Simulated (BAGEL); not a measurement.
# Two attempts at SiH3Cl (SiClH3)

Aim: the energy of SiH3Cl (SiClH3) at RI-MP2/cc-pVTZ (density fitting with cc-pvtz-jkfit, cc-pvtz-ri for correlation).

The calculation is run with BAGEL 1.2.2.

8 further runs of the same task are left out: 6 that didn't finish, 2 set aside as unsound or not needed.

## (1) The structure to begin with

SiH3Cl: 5 atoms, total charge 0, spin state singlet. SMILES: `[H][Si]([H])([H])Cl`. The shape is that of a GFN2-xTB optimisation.

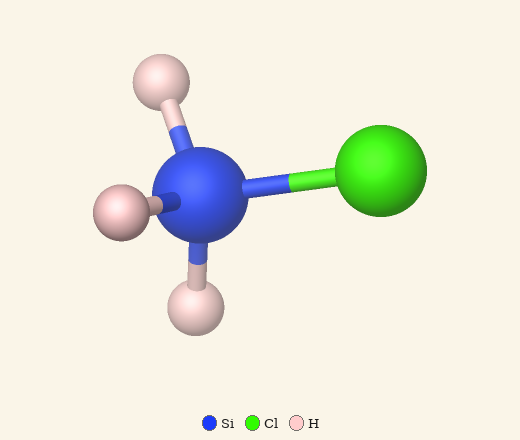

The structure, seen from a chosen angle (silicon blue, chlorine green, hydrogen pink).

## (2) The input as first written

Contents of calc.json:

```json
{ "bagel" : [

{
  "title" : "molecule",
  "basis" : "cc-pvtz.json",
  "df_basis" : "cc-pvtz-jkfit",
  "angstrom" : "false",
  "geometry" : [
    { "atom" : "Si", "xyz" : [     0.00054802,     0.00366607,    -0.24454946 ] },
    { "atom" : "Cl", "xyz" : [     0.02020117,    -0.03938189,     3.55387564 ] },
    { "atom" : "H", "xyz" : [     2.61222511,     0.02118383,    -1.12421697 ] },
    { "atom" : "H", "xyz" : [    -1.32422558,     2.27466334,    -1.07049206 ] },
    { "atom" : "Me", "xyz" : [    -1.30872983,    -2.26015024,    -1.11463606 ] }
  ]
},

{ "title" : "hf" },

{ "title" : "mp2", "ncore" : 10, "aux_basis" : "cc-pvtz-ri" }

]}
```

Command:

```sh
BAGEL_NUM_THREADS=1 BAGEL calc.json > calc.out
```

The log of the run:

```text
* using 1 threads per process

  ===============================================================
  ===============================================================

  ERROR: EXCEPTION RAISED:  Unknown Atom number in a basis set file. Requested: me
```

Run time: 0.18 s. Hardware: 1 thread of Arm Neoverse V2, shared host.

## (3) Diagnosis

The program refused the input.

The log says `ERROR: EXCEPTION RAISED:  Unknown Atom number in a basis set file. Requested: me`. Cause: the input names an element that the program doesn't know.

## (4) The mended input

Contents of job.json:

```json
{ "bagel" : [

{
  "title" : "molecule",
  "basis" : "cc-pvtz.json",
  "df_basis" : "cc-pvtz-jkfit",
  "angstrom" : "false",
  "geometry" : [
    { "atom" : "Si", "xyz" : [  0.00054802,  0.00366607, -0.24454946 ] },
    { "atom" : "Cl", "xyz" : [  0.02020117, -0.03938189,  3.55387564 ] },
    { "atom" : "H", "xyz" : [  2.61222511,  0.02118383, -1.12421697 ] },
    { "atom" : "H", "xyz" : [ -1.32422558,  2.27466334, -1.07049206 ] },
    { "atom" : "H", "xyz" : [ -1.30872983, -2.26015024, -1.11463606 ] }
  ]
},
{ "title" : "hf" },
{ "title" : "mp2", "ncore" : 10, "aux_basis" : "cc-pvtz-ri" }

]}
```

The basis set cc-pVTZ is read from a file made from the Basis Set Exchange's data (not shown).

Command:

```sh
BAGEL_NUM_THREADS=1 BAGEL job.json > job.out
```

The log of the run:

```text
* using 1 threads per process

  ===============================================================
  ===============================================================

  *** Geometry ***

  { "atom" : "Si", "xyz" : [      0.000548,      0.003666,     -0.244549 ] },
  { "atom" : "Cl", "xyz" : [      0.020201,     -0.039382,      3.553876 ] },
  { "atom" : "H", "xyz" : [      2.612225,      0.021184,     -1.124217 ] },
  { "atom" : "H", "xyz" : [     -1.324226,      2.274663,     -1.070492 ] },
  { "atom" : "H", "xyz" : [     -1.308730,     -2.260150,     -1.114636 ] },

  Number of auxiliary basis functions:      332

  Since a DF basis is specified, we compute 2- and 3-index integrals:
    o Being stored without compression. Storage requirement is 0.032 GB

  Number of basis functions:      110
  Number of electrons      :       34

    * METHOD: MOLECULE                             0.11

  *** RHF ***

  === Nuclear Repulsion ===
    88.0988483260

      * DIIS with orbital gradients will be used.

  === RHF iteration (cc-pvtz.json) ===
      0       -750.21459287          0.00776169           0.04
      1       -750.25238859          0.00261431           0.04
      2       -750.25604441          0.00087569           0.04
      3       -750.25658164          0.00009810           0.04
      4       -750.25658917          0.00002998           0.04
      5       -750.25658974          0.00000468           0.04
      6       -750.25658976          0.00000122           0.04
      7       -750.25658976          0.00000027           0.04
      8       -750.25658976          0.00000008           0.04
      9       -750.25658976          0.00000002           0.04
     10       -750.25658976          0.00000001           0.04
    * SCF iteration converged.

    * Permanent dipole moment:
           (    0.000513,    -0.006956,     0.518177) a.u.

    * METHOD: HF                                   0.56

  *** RHF ***

  === Nuclear Repulsion ===
    88.0988483260

      * DIIS with orbital gradients will be used.

  === RHF iteration (cc-pvtz.json) ===
      0       -750.25658976          0.00000000           0.04
    * SCF iteration converged.

    * Permanent dipole moment:
           (    0.000513,    -0.006956,     0.518177) a.u.

  === DF-MP2 calculation ===

    * freezing 10 orbitals
  Number of auxiliary basis functions:      334

  Since a DF basis is specified, we compute 2- and 3-index integrals:
    o Being stored without compression. Storage requirement is 0.032 GB

  Number of basis functions:      110
  Number of electrons      :       34

    * 3-index integral transformation done
    * assembly done

      MP2 correlation energy:   -0.3189208257      0.14

      MP2 total energy:       -750.5755105903

    * METHOD: MP2                                  0.23

  ===============================================================
```

Wall time 1.1 s (1 thread of Arm Neoverse V2, shared host); peak memory 0.11 GiB.

## (5) Results

At RI-MP2/cc-pVTZ (density fitting with cc-pvtz-jkfit, cc-pvtz-ri for correlation):

```
                                    quantity          value
                                total energy  -750.57551 Eh
correlation energy (10 core orbitals frozen)     -318.9 mEh
```
